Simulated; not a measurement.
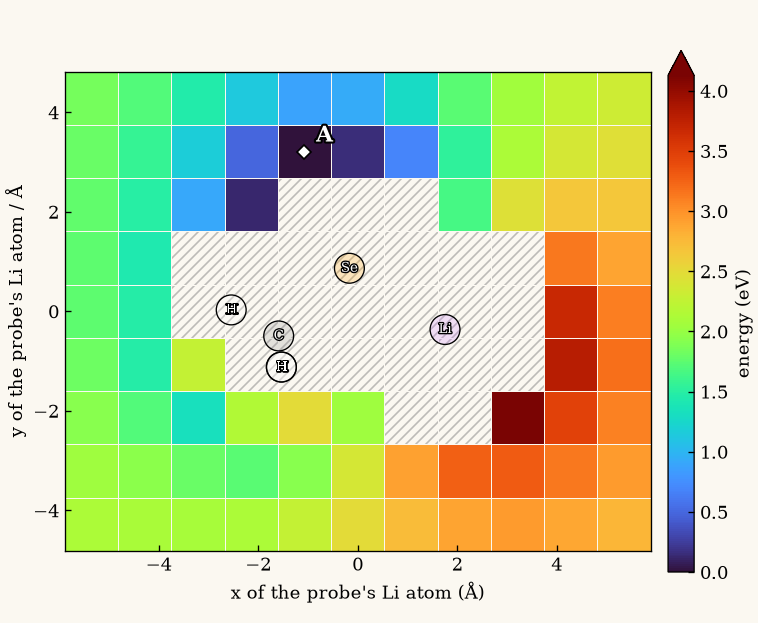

CH₃LiSe (SMILES [Li][Se]C) with the probe Li+. 
- The probe is moved over the molecule's main plane.
- Coordinates scanned: (1) x of the probe's Li atom; (2) y of the probe's Li atom.
- Nothing is relaxed (molecule and probe rigid).
- Grid: 11 × 9 points. At 25 points there is no value (left out of the scan, as a rule where atoms come close).
- Energies are in eV, from the lowest grid point.
- Energies and slopes of some neighbouring points disagree (a jump in structure or state, or too coarse a mesh). The restricted reference is unstable at some or all points, so the energies there are unreliable.
- Level of theory: RHF-MP2, frozen core/def2-TZVP.

The picture shows one coloured cell a grid point, labelled circles for the molecule's atoms, projected on the plane, one colour for all values above the top of the scale, hatched blanks where no value was computed, the point A.

Which way does the force act at A, and how strong is it?

A, at x of the probe's Li atom = −1.07 Å, y of the probe's Li atom = 3.21 Å, is not a stationary point. The computed force is 0.51 eV/Å in the plane, pointing down in the picture (components 0.13 and −0.49 eV/Å).

The MP2/def2-TZVP run behind this (7 atoms in its input) took 8.2 min of wall time on one thread of Arm Neoverse V1. Launch command: `dft run input.yaml --threads 1 --pin off --max-ram 2560MiB --backend cpu --events-out ev --progress --plain --runs-dir out`. The host was shared with other jobs. The program was a development build.
